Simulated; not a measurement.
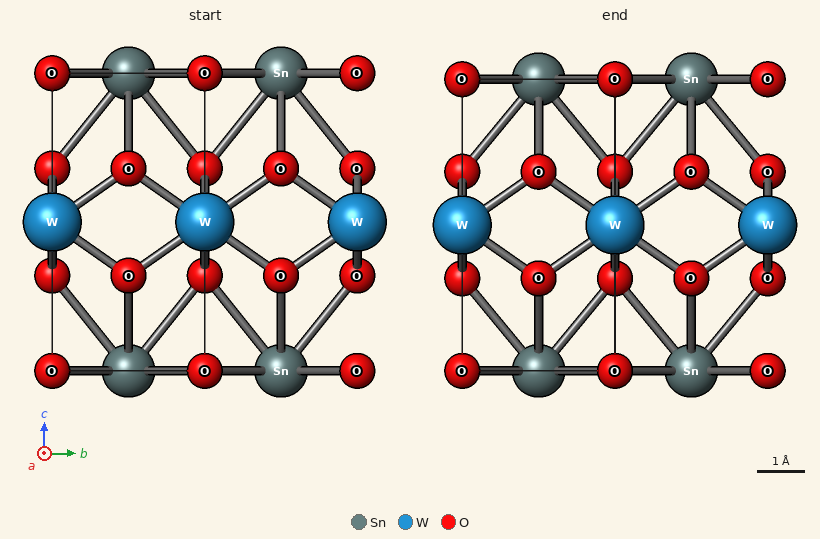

The structure of solid SnWO5 (built on the MgPPd5-123 type type) before (left) and after (right) a relaxation, at one scale.

The picture is a ball-and-stick view of the cell of the calculation, repeated 1 × 2 × 1 with one cell outlined, seen along the a axis.

These are results of DFT, r2SCAN+rVV10, plane waves, PAW, not measurements.

The input:
```yaml
crystal:
  lattice:
    - [3.2995118348, 0.0, 0.0]
    - [0.0, 3.2995118348, 0.0]
    - [0.0, 0.0, 6.4382122671]
  atoms:
    - { symbol: Sn, position: [0.5, 0.5, 0.0] }
    - { symbol: W, position: [0.0, 0.0, 0.5] }
    - { symbol: O, position: [0.0, 0.5, 0.3201715121] }
    - { symbol: O, position: [0.0, 0.5, 0.6798284879] }
    - { symbol: O, position: [0.5, 0.0, 0.3201715121] }
    - { symbol: O, position: [0.5, 0.0, 0.6798284879] }
    - { symbol: O, position: [0.0, 0.0, 0.0] }
kpoints:
  mp_grid: { grid: [8, 8, 4] }
hamiltonian:
  xc: r2scan
  dispersion: rvv10
scf:
  occupations: { method: fermi_dirac, width: 0.03 }
relax:
  f_tol: 0.01
  cell: {}
  max_steps: 120
```

Launched with:
```bash
dft run input.yaml --threads 4 --pin off --max-ram 4608MiB --backend cpu --events-out ev --progress --plain --runs-dir out
```

Question: What changed between the two?

Answer: After 2 accepted moves (3 points after the start) the energy has fallen by 2.3 meV per atom. The largest force component goes from 0.038 to 0.0055 eV/Å. The pressure goes from −1.49 to 0.02 GPa. At 1 point the geometry stayed and the basis and grid were re-selected for the new cell (energy shift of 0.1 meV per atom at most each time). The largest moves relative to the cell, 0.019 Å, are those of O3, O4, O5 and O6. O3 goes along −c. W and Sn stay in place. Cell: a = b 3.300 → 3.304 Å (+0.1 %), c 6.438 → 6.308 Å (−2.0 %). Volume −1.8 %. Some distances before and after: Sn1–O3 2.640 → 2.594 Å. The space group stays P4/mmm (No. 123). The run took 20 s on 4 threads of Arm Neoverse V2, with other jobs on the host, peak memory 0.64 GiB.
